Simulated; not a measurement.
# MnCu₃: single-point calculation

System: MnCu₃ (Pm-3n, 8 atoms in the cell).
Method: DFT, r2SCAN, plane waves, PAW.

The structure was made by swapping elements on the sites of another compound; it need not be a known phase.

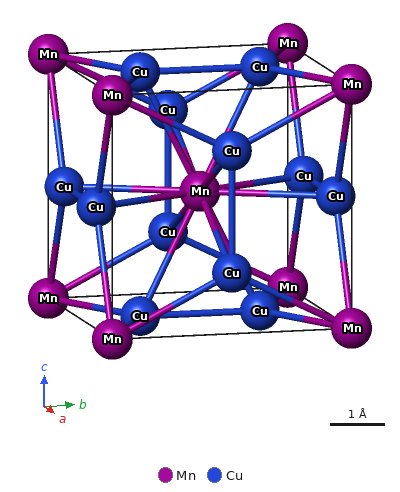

Fig. 1: The structure as given in the input (ball-and-stick view of the cell of the calculation, seen slightly off an axis). Near neighbours in the crystal (not all of them lie inside the picture): Mn has 12 Cu at 2.59 Å; Cu has 2 Cu at 2.32 Å and 4 Mn at 2.59 Å.

**What the run reported**

| quantity | value |
| --- | --- |
| outcome | refused by the program |
| space group (tolerance 0.01 Å) | Pm-3n (223) |
| hardware | 1 thread of Intel Xeon (Sapphire Rapids), 32 GiB of memory available, shared host |

**What went wrong**

A setting was made wrong on purpose: a moment without spin polarisation (`magnetization` and `crystal.atoms[0].spin`). The program refused the input: “inconsistent input (magnetization.spin_polarized): false but per-atom `spin:`, `per_species`, `initial_magnetization`, `magnetic_field`, or `spin_locking` is set”

**The input**
```yaml
crystal:
  lattice:
    - [4.632581257, 0.0, 0.0]
    - [0.0, 4.632581257, 0.0]
    - [0.0, 0.0, 4.632581257]
  atoms:
    - { symbol: Mn, position: [0.0, 0.0, 0.0], spin: 2.0 }
    - { symbol: Mn, position: [0.5, 0.5, 0.5], spin: 4.29 }
    - { symbol: Cu, position: [0.0, 0.5, 0.25] }
    - { symbol: Cu, position: [0.0, 0.5, 0.75] }
    - { symbol: Cu, position: [0.25, 0.0, 0.5] }
    - { symbol: Cu, position: [0.75, 0.0, 0.5] }
    - { symbol: Cu, position: [0.5, 0.75, 0.0] }
    - { symbol: Cu, position: [0.5, 0.25, 0.0] }
basis:
  ecutwfc: 500
kpoints:
  mp_grid: { grid: [8, 8, 8] }
hamiltonian:
  xc: r2scan
scf:
  occupations: { method: gaussian, width: 0.1 }
  max_iter: 100
output:
  forces: true
  eigenvalues: true
  stress: true
```

Launch command:
```bash
dft run input.yaml --threads 1 --pin off --max-ram 3072MiB --backend cpu --events-out ev --progress --plain --runs-dir out
```

**Output**
```
Error: inconsistent input (magnetization.spin_polarized): false but per-atom `spin:`, `per_species`, `initial_magnetization`, `magnetic_field`, or `spin_locking` is set
```

Run time: the run behind this (8 atoms in its input) lasted 0.02 s of wall time on one thread of Intel Xeon Platinum 8488C (Sapphire Rapids). The machine was shared, so the time is rough. The program was a development build.
